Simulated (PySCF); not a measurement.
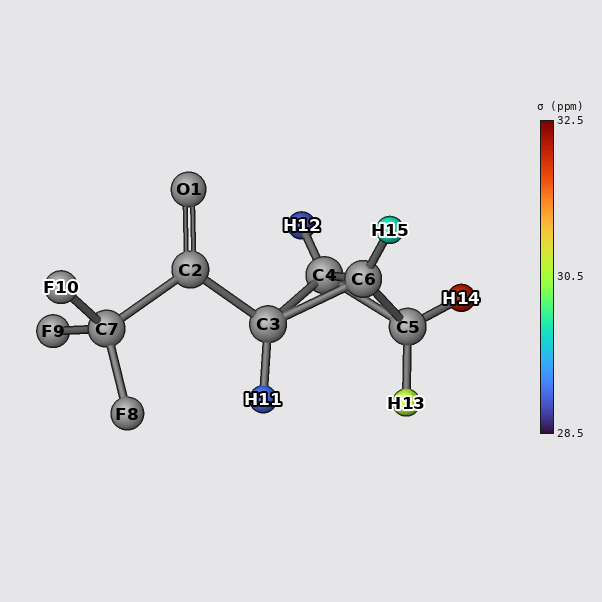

Atoms are coloured by their isotropic NMR shieldings (H only, the others grey). Geometry: a frame of a GFN2-xTB molecular-dynamics simulation, not a minimum. Level of theory: GIAO PBE0/pcSseg-1 NMR shielding, non-relativistic, gas phase (PySCF 2.14.0).

> Which H atom is the most shielded (lowest chemical shift)?

H14 (32.16 ppm).

> Which H atom is the least shielded (highest chemical shift)?

H12 (28.87 ppm).

> How wide is the range of H shifts?

3.29 ppm.

Give the isotropic NMR shieldings of the H atoms atom by atom.

| atom | σ (ppm) |
| --- | --- |
| H11 | 29.04 |
| H12 | 28.87 |
| H13 | 30.62 |
| H14 | 32.16 |
| H15 | 29.82 |

Cost: the PBE0/pcSseg-1 NMR shielding run behind this (15 atoms in its input) took 83 s (wall time) on one thread (processor not recorded).
